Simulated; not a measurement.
## Stack of Ga2Se2 under In2S2, shifted by a third of the diagonal in a perpendicular field

What dipole does a perpendicular field induce in the stack of Ga2Se2 under In2S2, shifted by a third of the diagonal, and does the gap follow? A positive field points along +c.

Calculated with an electronic-structure code; plane-wave DFT, PBE-D3(BJ), built-in PAW.

## Step 1: Starting point

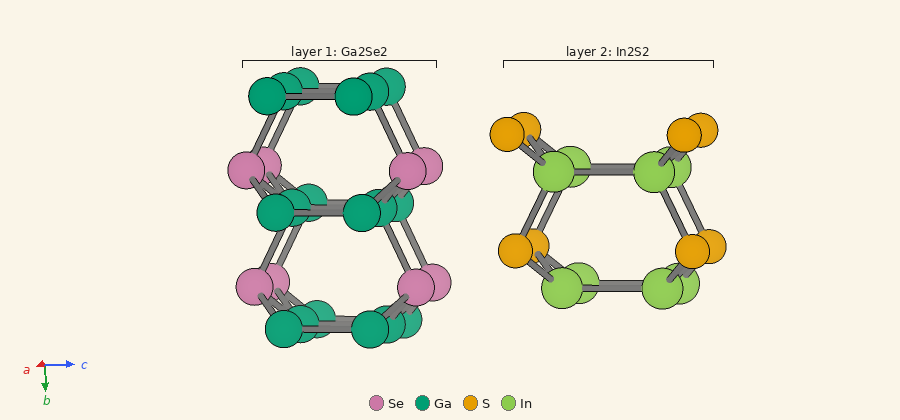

The cell as given, from the side, with the c axis across the page (selenium pink, gallium teal, sulfur orange, indium green). 2×2×1 cells are drawn. Some periodic images of atoms are drawn too.

The cell holds 8 atoms: 2 Se, 2 Ga, 2 S and 2 In. Cell: a = 3.861 Å, b = 3.861 Å, c = 56.232 Å, α = 90.0°, β = 90.0°, γ = 120.0°. Regions: layer 1: Ga2Se2, 4 atoms (2 Se and 2 Ga); layer 2: In2S2, 4 atoms (2 S and 2 In). Vacuum lies along c.

## Step 2: Relaxing the slab

The starting cell is a guess, so the in-plane lattice and the atoms are relaxed first, with the slab cut off from its images along the normal.

Contents of input.yaml:

```yaml
crystal:
  lattice:
    - [3.861, 0.0, 0.0]
    - [-1.9305, 3.343724084, 0.0]
    - [0.0, 0.0, 56.2316610768]
  atoms:
    - { symbol: Se, position: [0.3333333333, 0.6666666667, 0.3876819497] }
    - { symbol: Ga, position: [0.0, 0.0, 0.4066134994] }
    - { symbol: Ga, position: [0.0, 0.0, 0.4500054241] }
    - { symbol: Se, position: [0.3333333333, 0.6666666667, 0.4689369738] }
    - { symbol: S, position: [0.6666666667, 0.3333333333, 0.5231768796] }
    - { symbol: In, position: [0.3333333333, 0.6666666667, 0.5424947875] }
    - { symbol: In, position: [0.3333333333, 0.6666666667, 0.5930001424] }
    - { symbol: S, position: [0.6666666667, 0.3333333333, 0.6123180503] }
  periodic: [true, true, false]
kpoints:
  mp_grid: { grid: [12, 12, 1] }
hamiltonian:
  xc: pbe
  dispersion: d3bj
scf:
  occupations: { method: fermi_dirac, width: 0.05 }
  convergence: { dr2_threshold: 1.0e-09 }
relax:
  f_tol: 0.004
  max_steps: 90
  cell: {}
output:
  write_potential: true
  write_density: true
  volumetric_format: npy
```

The run is started by

```
$ dft run input.yaml --threads 4 --pin off --max-ram 8192MiB --backend cpu --events-out ev --progress --plain --runs-dir out
```

Numbers of over 12 decimals in the logs are rounded to 6 here.

The program printed:

```text
Warning: relax.cell: scf.convergence.dr2_threshold = 1e-9 eV is looser than the 1.56191402905e-10 eV advised for a relaxation that steers and ends on the stress (1e-10 eV for each atom of the cell: 8, times the square of relax.cell.stress_2d_tol = 0.05 N/m over 22.6 Å (the atoms' height at the walk's start and 5 Å past either face), 2.209e-2 GPa, over a crystal's default 0.05). What an SCF threshold leaves in a stress goes as its square root, and in the free energy as the threshold itself, and one threshold admits the most on a small cell: [figures from the program's tests cut] Set scf.convergence.dr2_threshold to 1.56191402905e-10 eV or tighter. [rest of the remark cut]
Engine: dft, x86_64-unknown-linux-gnu
Pseudopotentials: kind: paw
Pseudopotential: Se, paw, valence charge 16, recommended cutoff 420 eV (normal), Se.paw
Pseudopotential: Ga, paw, valence charge 13, recommended cutoff 420 eV (normal), Ga.paw
Pseudopotential: S, paw, valence charge 6, recommended cutoff 420 eV (normal), S.paw
Pseudopotential: In, paw, valence charge 13, recommended cutoff 420 eV (normal), In.paw
Functional definition: PBE
  parameter kappa = 0.804
  parameter beta = 0.066725
  exchange = pbe_x(kappa = kappa, mu = beta*pi^2/3)
  correlation = pbe_c(beta = beta)
Crystal: 8 atoms, lattice volume = 725.957 Å³
Basis set: ecut = 420 eV, 14251 PW (Γ), exchange–correlation on 54×54×768 points (8 copies of the dense FFT grid, shifted against one another)
Bands: 58, of which v1, the nominal top of the filled ones, is band 48 counted from 1 (47 counted from 0)
Symmetry: 6 space group operations
Space group: P3m1 (ITA 156), of the structure as read, at distance tolerance 9.0e-5 Å
k-points: 19 of 144 (time reversal used)
Non-local potential: Se, projectors of the file, l = 0: 2, l = 1: 2, l = 2: 3, l = 3: 1
Non-local potential: Ga, projectors of the file, l = 0: 2, l = 1: 2, l = 2: 3, l = 3: 1
Non-local potential: S, projectors of the file, l = 0: 2, l = 1: 2, l = 2: 2
Non-local potential: In, projectors of the file, l = 0: 2, l = 1: 2, l = 2: 2, l = 3: 2
PAW form: soft (Blöchl's): semilocal exchange-correlation on the pseudo side does not see the compensation charge
PAW one-centre angular grid: Se, 590 points (default); XC on 64 Gauss nodes
PAW one-centre angular grid: Ga, 590 points (default); XC on 64 Gauss nodes
PAW one-centre angular grid: S, 110 points (default); XC on 64 Gauss nodes
PAW one-centre angular grid: In, 590 points (default); XC on 64 Gauss nodes
Initial density: superposition of atomic densities (neutral atoms: chi_scale 0, normalization atom), corrected by the library's trained network
Initial wavefunctions: pseudopotential atomic-orbital guess
Functional: x = pbe(κ = 0.804, μ = 0.219515), c = pbe(β = 0.066725)
SCF iter   1: F=—  HF=-31510.290028 eV  |F-HF|=—  |Δ(HF+E_count)|=         —  Δρ=1.11e-3  dr2=5.84e-2  ethr=1.77e-3  ⟨swp⟩=12.9  Hψ=6296  notcnv=0  defer=10
preconditioner: auto → Resta (q_TF=auto, 1.947 Å⁻¹)  ε∞=1.7  [insulator: Δε(μ)=0.970 eV  Ē_g=14.013 eV  σ=0.050 eV  W_gap=1.00  n_scr=88 (ndim 8)  ℏωp=12.0 eV  f_vac=0.713  D(μ)=0.00/eV (n_scr^D=0)  ε∞_Penn≈1.7  vacuum switching on, ρ_ref=1.4e-2 e/Å³]
SCF iter   2: F=—  HF=-31510.296259 eV  |F-HF|=—  |Δ(HF+E_count)|=   6.23e-3  Δρ=1.17e-3  dr2=1.49e-1  ethr=6.08e-5  ⟨swp⟩=4.0  Hψ=2361  notcnv=0  defer=84
SCF iter   3: F=—  HF=-31510.281465 eV  |F-HF|=—  |Δ(HF+E_count)|=   1.48e-2  Δρ=3.63e-4  dr2=5.70e-3  ethr=6.08e-5  ⟨swp⟩=3.7  Hψ=1587  notcnv=0  defer=80
SCF iter   4: F=—  HF=-31510.281350 eV  |F-HF|=—  |Δ(HF+E_count)|=   1.15e-4  Δρ=1.89e-4  dr2=4.38e-4  ethr=5.93e-6  ⟨swp⟩=2.7  Hψ=2102  notcnv=0  defer=78
SCF iter   5: F=—  HF=-31510.281568 eV  |F-HF|=—  |Δ(HF+E_count)|=   2.18e-4  Δρ=8.40e-5  dr2=2.21e-4  ethr=4.56e-7  ⟨swp⟩=3.1  Hψ=1828  notcnv=0  defer=78
SCF iter   6: F=—  HF=-31510.281622 eV  |F-HF|=—  |Δ(HF+E_count)|=   5.37e-5  Δρ=5.06e-5  dr2=9.76e-5  ethr=2.30e-7  ⟨swp⟩=2.9  Hψ=1366  notcnv=0  defer=78
SCF iter   7: F=—  HF=-31510.281598 eV  |F-HF|=—  |Δ(HF+E_count)|=   2.43e-5  Δρ=2.55e-5  dr2=1.80e-5  ethr=1.02e-7  ⟨swp⟩=2.2  Hψ=1313  notcnv=0  defer=78
SCF iter   8: F=—  HF=-31510.281603 eV  |F-HF|=—  |Δ(HF+E_count)|=   5.24e-6  Δρ=7.67e-6  dr2=1.14e-6  ethr=1.87e-8  ⟨swp⟩=2.7  Hψ=1502  notcnv=0  defer=78
SCF iter   9: F=—  HF=-31510.281740 eV  |F-HF|=—  |Δ(HF+E_count)|=   1.38e-4  Δρ=3.81e-6  dr2=9.71e-8  ethr=1.18e-9  ⟨swp⟩=2.7  Hψ=1922  notcnv=0  defer=78
SCF iter  10: F=—  HF=-31510.281740 eV  |F-HF|=—  |Δ(HF+E_count)|=   7.93e-8  Δρ=1.51e-6  dr2=2.76e-8  ethr=1.01e-10  ⟨swp⟩=2.9  Hψ=2527  notcnv=0  defer=78
SCF iter  11: F=—  HF=-31510.281741 eV  |F-HF|=—  |Δ(HF+E_count)|=   1.75e-8  Δρ=7.66e-7  dr2=9.13e-9  ethr=2.88e-11  ⟨swp⟩=2.5  Hψ=1833  notcnv=0  defer=78
SCF iter  12: F=—  HF=-31510.281741 eV  |F-HF|=—  |Δ(HF+E_count)|=   2.72e-9  Δρ=3.34e-7  dr2=7.32e-9  ethr=9.51e-12  ⟨swp⟩=2.9  Hψ=1930  notcnv=0  defer=78
SCF iter  13: F=-31510.281741 eV  HF=-31510.281741 eV  |F-HF|=7.57e-10  |Δ(HF+E_count)|=   1.10e-9  Δρ=1.91e-7  dr2=7.73e-10  ethr=1.04e-12  ⟨swp⟩=9.1  Hψ=8033  notcnv=0
SCF 1 converged in 13 iterations: F = -31510.281741 eV  dr2 = 7.73e-10
  greatest PAW one-centre occupation: 1.000 electrons in one spin orbital (limit 2), on the Se atom at site 3 (counted from 0), in its partial waves of l = 2
relax step   1: F+E_penalty+E_count = -31510.28174051 eV  Δ(F+E_penalty+E_count) = +0.000e0 eV  max|allowed force component| = 9.801e-1 eV/Å  Δτ_max = 0.0000 Å  P = +2.182 N/m  Ω = 725.957 Å³  fix = [c, alpha, beta]  reactions: c +0.000 N/m  (13 SCF iters, accepted)
Crystal: 8 atoms, lattice volume = 706.662 Å³
Basis set: ecut = 420 eV, 13843 PW (Γ), exchange–correlation on 54×54×768 points (8 copies of the dense FFT grid, shifted against one another)
Initial density: handed on by an earlier stage of this run
Initial wavefunctions: those handed on with the density
iter 1 solved again at ethr=1.54e-4 eV; its pass at ethr=3.10e-3 eV (dr2=1.48e-1 eV) is discarded
SCF iter   1: F=—  HF=-31510.376290 eV  |F-HF|=—  |Δ(HF+E_count)|=         —  Δρ=3.76e-3  dr2=1.50e-1  ethr=1.54e-4  ⟨swp⟩=3.3  Hψ=6637  notcnv=0
preconditioner: auto → Resta (q_TF=auto, 1.956 Å⁻¹)  ε∞=1.8  [insulator: Δε(μ)=1.351 eV  Ē_g=13.872 eV  σ=0.050 eV  W_gap=1.00  n_scr=76 (ndim 8)  ℏωp=12.2 eV  f_vac=0.710  D(μ)=0.00/eV (n_scr^D=0)  ε∞_Penn≈1.8  vacuum switching on, ρ_ref=1.4e-2 e/Å³]
SCF iter   2: F=—  HF=-31510.346576 eV  |F-HF|=—  |Δ(HF+E_count)|=   2.97e-2  Δρ=2.10e-3  dr2=4.52e-2  ethr=1.54e-4  ⟨swp⟩=3.9  Hψ=2051  notcnv=0
[...]
SCF iter  11: F=—  HF=-31510.423915 eV  |F-HF|=—  |Δ(HF+E_count)|=   2.90e-8  Δρ=6.97e-7  dr2=9.04e-9  ethr=2.39e-11  ⟨swp⟩=3.0  Hψ=2005  notcnv=0  defer=53
SCF iter  12: F=—  HF=-31510.423915 eV  |F-HF|=—  |Δ(HF+E_count)|=   4.44e-9  Δρ=3.29e-7  dr2=4.90e-9  ethr=9.42e-12  ⟨swp⟩=3.3  Hψ=1791  notcnv=0  defer=53
SCF iter  13: F=-31510.423915 eV  HF=-31510.423915 eV  |F-HF|=5.38e-10  |Δ(HF+E_count)|=  2.04e-10  Δρ=1.42e-7  dr2=4.09e-10  ethr=1.04e-12  ⟨swp⟩=8.9  Hψ=7801  notcnv=0
SCF 3 converged in 13 iterations: F = -31510.423915 eV  dr2 = 4.09e-10
relax step   3: F+E_penalty+E_count = -31510.42391498 eV  Δ(F+E_penalty+E_count) = -8.496e-2 eV  max|allowed force component| = 4.604e-2 eV/Å  Δτ_max = 0.1937 Å  P = -0.258 N/m  Ω = 714.136 Å³  energy of the carried Pulay correction = +6.583e-4 eV  fix = [c, alpha, beta]  reactions: c -0.000 N/m  (13 SCF iters, accepted)
[...]
relax step   4: F+E_penalty+E_count = -31510.42497033 eV  Δ(F+E_penalty+E_count) = -1.055e-3 eV  max|allowed force component| = 2.132e-2 eV/Å  Δτ_max = 0.0294 Å  P = -0.096 N/m  Ω = 712.705 Å³  energy of the carried Pulay correction = +7.388e-4 eV  fix = [c, alpha, beta]  reactions: c -0.000 N/m  (10 SCF iters, accepted)
[...]
relax step   5: F+E_penalty+E_count = -31510.42515221 eV  Δ(F+E_penalty+E_count) = -1.819e-4 eV  max|allowed force component| = 7.392e-3 eV/Å  Δτ_max = 0.0062 Å  P = -0.025 N/m  Ω = 711.717 Å³  energy of the carried Pulay correction = +7.944e-4 eV  fix = [c, alpha, beta]  reactions: c -0.000 N/m  (9 SCF iters, accepted)
[...]
relax step   6: F+E_penalty+E_count = -31510.42517035 eV  Δ(F+E_penalty+E_count) = -1.814e-5 eV  max|allowed force component| = 6.683e-3 eV/Å  Δτ_max = 0.0028 Å  P = +0.001 N/m  Ω = 711.523 Å³  energy of the carried Pulay correction = +8.053e-4 eV  fix = [c, alpha, beta]  reactions: c +0.000 N/m  (8 SCF iters, accepted)
[...]
relax step   7: F+E_penalty+E_count = -31510.42517461 eV  Δ(F+E_penalty+E_count) = -4.260e-6 eV  max|allowed force component| = 1.488e-4 eV/Å  Δτ_max = 0.0011 Å  P = -0.000 N/m  Ω = 711.500 Å³  energy of the carried Pulay correction = +8.066e-4 eV  fix = [c, alpha, beta]  reactions: c -0.000 N/m  (7 SCF iters, accepted)
Initial wavefunctions: pseudopotential atomic-orbital guess (no wavefunctions were taken with the density)
iter 1 solved again at ethr=1.45e-7 eV; its pass at ethr=3.10e-3 eV (dr2=1.39e-4 eV) is discarded
SCF iter   1: F=—  HF=-31510.424372 eV  |F-HF|=—  |Δ(HF+E_count)|=         —  Δρ=1.39e-5  dr2=2.99e-7  ethr=1.45e-7  ⟨swp⟩=6.4  Hψ=11383  notcnv=0
SCF iter   2: F=—  HF=-31510.424396 eV  |F-HF|=—  |Δ(HF+E_count)|=   2.38e-5  Δρ=8.44e-6  dr2=1.63e-7  ethr=3.12e-10  ⟨swp⟩=3.1  Hψ=2742  notcnv=0
SCF iter   3: F=—  HF=-31510.424396 eV  |F-HF|=—  |Δ(HF+E_count)|=   8.66e-8  Δρ=1.82e-6  dr2=2.67e-8  ethr=1.69e-10  ⟨swp⟩=2.0  Hψ=1792  notcnv=0
SCF iter   4: F=—  HF=-31510.424396 eV  |F-HF|=—  |Δ(HF+E_count)|=  8.88e-10  Δρ=9.18e-7  dr2=7.48e-8  ethr=2.78e-11  ⟨swp⟩=3.0  Hψ=2274  notcnv=0
SCF iter   5: F=—  HF=-31510.424396 eV  |F-HF|=—  |Δ(HF+E_count)|=   7.36e-9  Δρ=3.69e-7  dr2=1.03e-9  ethr=1.04e-12  ⟨swp⟩=15.2  Hψ=9869  notcnv=0
SCF iter   6: F=-31510.424396 eV  HF=-31510.424396 eV  |F-HF|=8.22e-10  |Δ(HF+E_count)|=  7.28e-12  Δρ=1.38e-7  dr2=1.38e-10  ethr=1.04e-12  ⟨swp⟩=8.4  Hψ=6275  notcnv=0
SCF 8 converged in 6 iterations: F = -31510.424396 eV  dr2 = 1.38e-10
relax step   8: F+E_penalty+E_count = -31510.42439595 eV  Δ(F+E_penalty+E_count) = +7.787e-4 eV  max|allowed force component| = 1.921e-4 eV/Å  Δτ_max = 0.0000 Å  P = -0.001 N/m  Ω = 711.500 Å³  fix = [c, alpha, beta]  reactions: c -0.000 N/m  stress off target by 1.14e-3 N/m on what of the cell is left free  SCF on the basis re-selected at this cell (its energy is not comparable with the rows above)  (6 SCF iters)
basis re-selected at this cell: Δ(F+E_penalty+E_count) = +7.787e-4 eV, ΔP = -0.001 N/m vs the last step (what re-selecting the basis moved, of the pressure what is left beyond the Pulay correction that the steps carried, after the strain that the cell walked since its last selection, with what the two solves' SCF thresholds leave and, on support functions, any second-order correction that the steps lacked; it is no m [...]
WARN: The output density's exchange-correlation potential varies sharply where the density is thin. Do not read a vacuum level from v_tot or v_xc, or from such a field of the output density. On a cell that repeats whose density bears no net charge and no dipole along the vacuum's axis use v_es (v_loc + v_h of the components); under efield.dipole_correction with no amplitude use v_es + v_field, which holds any externa [...]
SCF converged after 6 iterations
Free energy (F): -31510.424396 eV
Harris-Foulkes:  -31510.424396 eV  (|F-HF|=8.22e-10)
Internal energy: -31510.424396 eV  (E = F + TS)
E sigma→0 (E₀):  -31510.424396 eV
Entropy (-TS):   -0.000000 eV (-0.000 meV/atom)
Fermi energy:    -4.972405 eV
--- Per-component energies (eV) ---
  E_band       = -2247.959124
  E_kinetic    = 1165.854619
  E_local      = -607931.786582  (includes V_loc(G=0)·N_el)
  E_nonlocal   = 450.263309
  E_hartree    = 302877.079132
  E_xc         = -969.754969
  E_vxc        = -683.484123  (∫ρ·V_xc dr)
  E_paw        = -17311.901082  (= ΣΔE_a)
  E_vpaw       = -1002.964969  (= ΣTr[D̂ρ^β])
  E_aug_tail   = -0.001317  (compensation charges beyond the density's cutoff)
  E_ewald      = 290211.825891
  E_disp       = -2.003398  (pairwise vdW)
  E_smearing   = -0.000000  (= −TS)
  E_closure    = -0.000000  (closes the sum)
  Σ components = -31510.424396   (vs F -31510.424396, Δ=0.00e0)
--- Forces (eV/Å), atoms counted from 1 ---
  atom   1  Se     0.00000000     0.00000000    -0.00002516
  atom   2  Ga     0.00000000    -0.00000000    -0.00005435
  atom   3  Ga     0.00000000    -0.00000000    -0.00019200
  atom   4  Se     0.00000000     0.00000000    -0.00001565
  atom   5  S      0.00000000     0.00000000    -0.00000992
  atom   6  In     0.00000000    -0.00000000     0.00013484
  atom   7  In     0.00000000    -0.00000000    -0.00000804
  atom   8  S      0.00000000     0.00000000     0.00017114
  max |Σ_I F_I| component: 8.64e-7 eV/Å
--- 2D stress c σ (N/m, compression-positive) ---
       -0.001143       0.000000      -0.000000
        0.000000      -0.001143       0.000000
       -0.000000       0.000000      -0.000000
  P = ½ c Tr σ = -0.0011 N/m
--- Band table (eV; the first three rows and the last of 19) ---
  k-point 0: bands = [... 44 lower, -6.5561, -6.4186, -6.4186, -5.7362, -4.4204, -3.8007, -3.0864, -2.8998, ... 6 higher]
  k-point 1: bands = [... 44 lower, -6.6661, -6.5163, -6.5116, -5.6602, -4.0588, -3.4480, -2.6707, -2.5570, ... 6 higher]
  k-point 2: bands = [... 44 lower, -6.9382, -6.7609, -6.4728, -5.7001, -3.5607, -2.9525, -2.5827, -2.2706, ... 6 higher]
  k-point 18: bands = [... 44 lower, -7.8272, -7.4381, -7.3813, -7.0768, -3.7890, -3.1943, -2.8251, -2.5505, ... 6 higher]
  the weakly bound empty levels are not read free of the cell's end (no_gap_told)
--- Relaxed structure (7 steps of the walk, 7 accepted, 1 SCFs on fresh bases) ---
  F+E_penalty+E_count = -31510.42439595 eV   max|allowed force component| = 1.921e-4 eV/Å   (the final SCF, on the basis selected at the relaxed cell)
  cell:  # Å, volume = 711.5003 Å³
    - [3.822362, -2.859804882193519e-18, 0]
    - [-1.911181, 3.310262, 0]
    - [0, 0, 56.2316610768]
  atoms:
    - { symbol: Se, position: [0.333333, 0.666667, 0.384584] }
    - { symbol: Ga, position: [-9.251858538489118e-17, 1.7347234758152478e-17, 0.405159] }
    - { symbol: Ga, position: [-9.251858538489118e-17, 1.7347234758152478e-17, 0.448682] }
    - { symbol: Se, position: [0.333333, 0.666667, 0.469147] }
    - { symbol: S, position: [0.666667, 0.333333, 0.522596] }
    - { symbol: In, position: [0.333333, 0.666667, 0.544297] }
    - { symbol: In, position: [0.333333, 0.666667, 0.593999] }
    - { symbol: S, position: [0.666667, 0.333333, 0.615763] }
```

The job ended after 2.4 min (4 threads of Intel Xeon Platinum 8252C at 3.80GHz (Skylake/Cascade Lake), shared host; peak memory 1.7 GiB).

Step by step:

| step | energy less that of the first step (eV) | largest force component (eV/Å) | volume (Å³) |
| --- | --- | --- | --- |
| 1 | 0.0000 | 0.9801 | 725.96 |
| 2 | -0.0572 | 1.0638 | 706.66 |
| 3 | -0.1422 | 0.0460 | 714.14 |
| 4 | -0.1432 | 0.0213 | 712.70 |
| 5 | -0.1434 | 0.0074 | 711.72 |
| 6 | -0.1434 | 0.0067 | 711.52 |
| 7 | -0.1434 | 0.0001 | 711.50 |
| 8* | -0.1427 | 0.0002 | 711.50 |

Relaxation steps marked * repeat the geometry before them on a plane-wave basis chosen anew for their cell, so energy and pressure can jump there.

The run keeps the 6 symmetry operations that it works with, so distortions that break them were not tested.

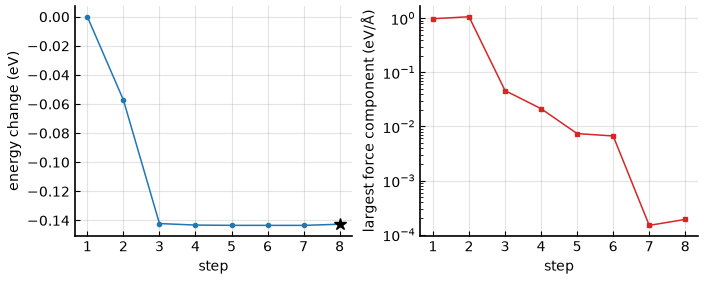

Energy and largest force along the relaxation. Stars mark steps on a basis chosen anew.

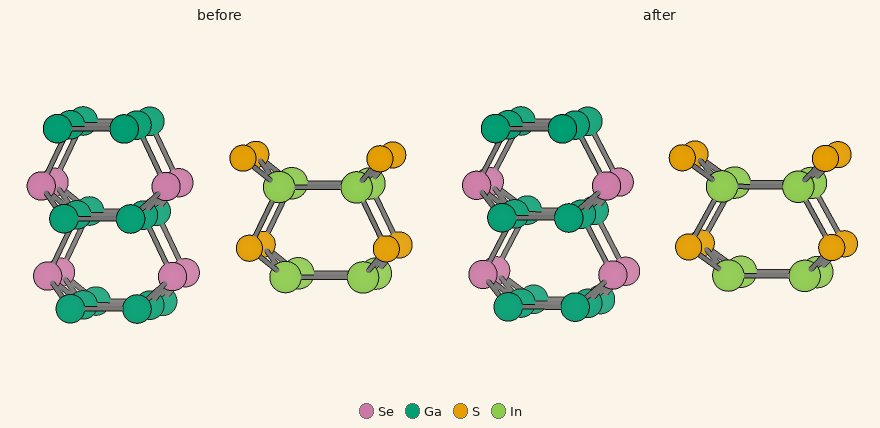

Before and after, at one scale.

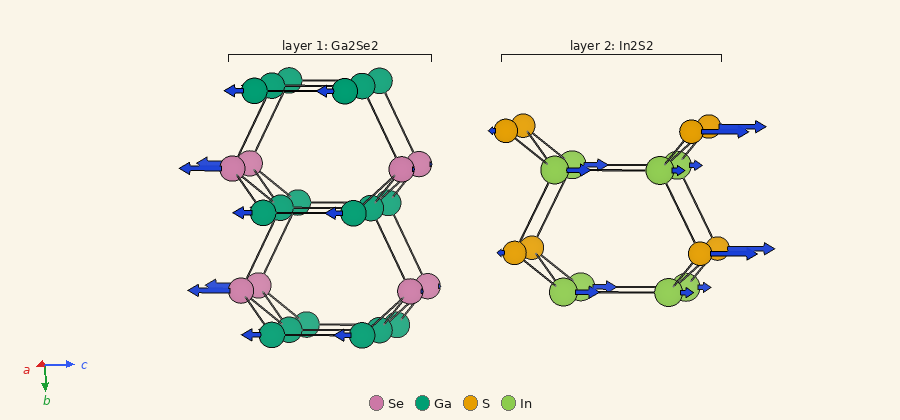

Displacements in the relaxation, exaggerated, measured against the changing cell; the longest in the cell stands for 0.19 Å. 2×2×1 cells are drawn. Some periodic images of atoms are drawn too.

| cell as run | before | after | change |
| --- | --- | --- | --- |
| a (Å) | 3.861 | 3.822 | -1.0 % |
| b (Å) | 3.861 | 3.822 | -1.0 % |

The atoms that moved most (Å, along periodic axes as changes of fractional coordinates times the final cell, across vacuum about the mean position):

| atom | dx | dy | dz | length |
| --- | --- | --- | --- | --- |
| S8 | 0.000 | 0.000 | 0.194 | 0.194 |
| Se1 | 0.000 | 0.000 | -0.174 | 0.174 |
| In6 | 0.000 | 0.000 | 0.101 | 0.101 |
| Ga2 | 0.000 | 0.000 | -0.082 | 0.082 |
| Ga3 | 0.000 | 0.000 | -0.074 | 0.074 |
| In7 | 0.000 | 0.000 | 0.056 | 0.056 |
| S5 | 0.000 | 0.000 | -0.033 | 0.033 |
| Se4 | 0.000 | 0.000 | 0.012 | 0.012 |

The lattice constant a goes from 3.861 to 3.822 Å.

(Continued in part 2 of 2.)

[Logs are printed without paths, hosts, clocks, repeated set-up lines and the standing remarks that a program may print on its own settings, such as how far it seeks lower states.]

[Hosts, paths, dates, database ids (printed as entryN), source tags and the programs' standing remarks are cut or masked in the printed files.]

[Maps of the electrostatic potential energy from the program leave out the sawtooth potential of an applied field or a dipole correction, so their vacuum need not be flat; planar profiles and work functions include it.]
